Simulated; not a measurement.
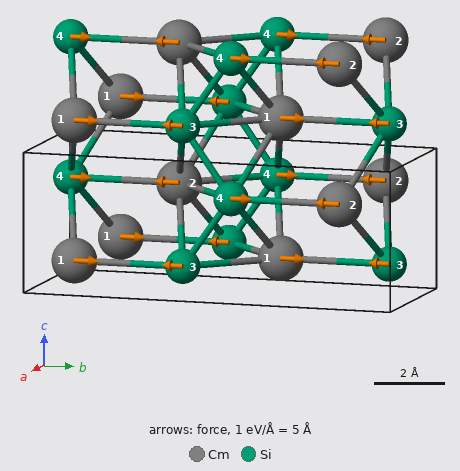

Starting geometry of a crystal of CmSi (built on the CrB type) (coarse preliminary run) with the computed forces as orange arrows. A ball-and-stick model of the conventional cell (2 times the calculation's cell), repeated 1 × 1 × 2 with one cell outlined, seen slightly off an axis. Lengths and directions refer to the drawn axes.

Case: volume 24.906 Å^3/atom.

These are results of DFT PBE+U, scalar-relativistic, plane waves, PAW, not measurements.

Input file:
```yaml
crystal:
  lattice:
    - [2.185228763, -5.5541531107, 0.0]
    - [2.185228763, 5.5541531107, 0.0]
    - [0.0, 0.0, 4.1041306391]
  atoms:
    - { symbol: Cm, position: [0.8611921706, 0.1388078294, 0.25], spin: 7.77 }
    - { symbol: Cm, position: [0.1388078294, 0.8611921706, 0.75], spin: 7.77 }
    - { symbol: Si, position: [0.5658341764, 0.4341658236, 0.25] }
    - { symbol: Si, position: [0.4341658236, 0.5658341764, 0.75] }
basis:
  ecutwfc: 420
  ecutrho_ratio: 4
kpoints:
  mp_grid: { grid: [6, 6, 4] }
hamiltonian:
  xc: pbe
  hubbard:
    sites:
      - { species: Cm, l: f, u_eff: 2.0, starting_ns: start.occupation_matrices }
    ns_hold: { iters: 6 }
scf:
  occupations: { method: gaussian, width: 0.05 }
  lower_state_search: "off"
output:
  forces: true
  stress: true
  eigenvalues: true
  populations: true
magnetization:
  spin_polarized: true
relax:
  f_tol: 0.04
  max_steps: 40
  cell: { stress_tol: 0.4, fix: [volume] }
```

Launched with:
```bash
dft run input.yaml --threads 2 --pin off --max-ram 2662MiB --backend cpu --events-out ev --progress --plain --runs-dir out
```

Question: Is this structure relaxed? If not, where do the atoms go?

Answer: It isn't relaxed: the largest force vector, on Cm atoms, is 0.15 eV/Å. The atoms end up moving mostly along the starting forces (cosine between the two patterns 0.96). The largest moves relative to the cell, 0.038 Å, are those of Si3 and Si4. Si4 goes along +b. Largest moves by element: Si 0.038 Å, Cm 0.024 Å. The drawn cell changes at constant volume: a 4.370 → 4.413 Å (+1.0 %), b 11.108 → 11.150 Å (+0.4 %), c 4.104 → 4.049 Å (−1.3 %). Some distances before and after: Cm1–Si3 3.153 → 3.220 Å, Cm1–Si3 (another image) 3.281 → 3.230 Å, Si3–Si4 2.520 → 2.547 Å, Cm1–Si4 3.105 → 3.100 Å. The space group stays Cmcm (No. 63). After 3 accepted moves (4 points after the start) the energy has fallen by 2.9 meV per atom. The largest force component goes from 0.15 to 0.013 eV/Å. The pressure goes from −5.20 to −5.80 GPa. At 1 point the geometry stayed and the basis and grid were re-selected for the new cell (energy shift of less than 0.05 meV per atom at most each time). The run may lie on a higher electronic state than the lowest, so the end point isn't shown to be the ground-state structure. The run took 99 s on 2 threads of Arm Neoverse N1, on a shared host, peak memory 0.65 GiB.

Limits of the set-up: the k-point mesh is coarse for a cell with partly filled bands.
